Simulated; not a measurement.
# Band structure of MoSe₂

A single layer of MoSe₂ with a hexagonal cell, 3.3 Å from its lowest to its highest nuclei, with a = 3.320 Å in the plane. The plot shows bands computed with PBE (a plane-wave cutoff of 420 eV and 12 × 12 × 1 k-points). Dots are the computed points. Zero is the top of the valence band.

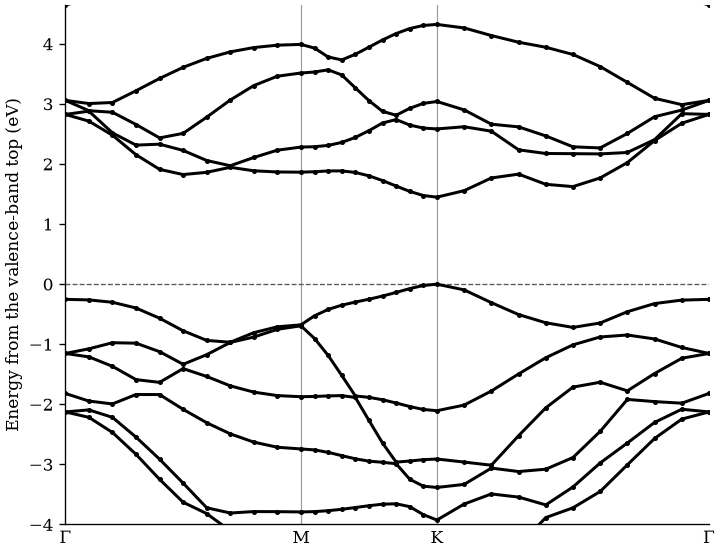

Both band edges lie at K on this path. The smallest gap on the path, 1.45 eV, is a vertical one to within 0.01 eV. PBE as a rule gives too small a gap, so the measured one is probably larger. Spin–orbit coupling isn't included.

The run (SCF and bands, PBE, MoSe2, 3 atoms, k-mesh 12×12×1, cutoff 420 eV) took 11 s on 1 × NVIDIA H100 80GB HBM3 (shared by up to 6 runs) with 3 threads of AMD EPYC 7R13 (Zen 3), shared host.
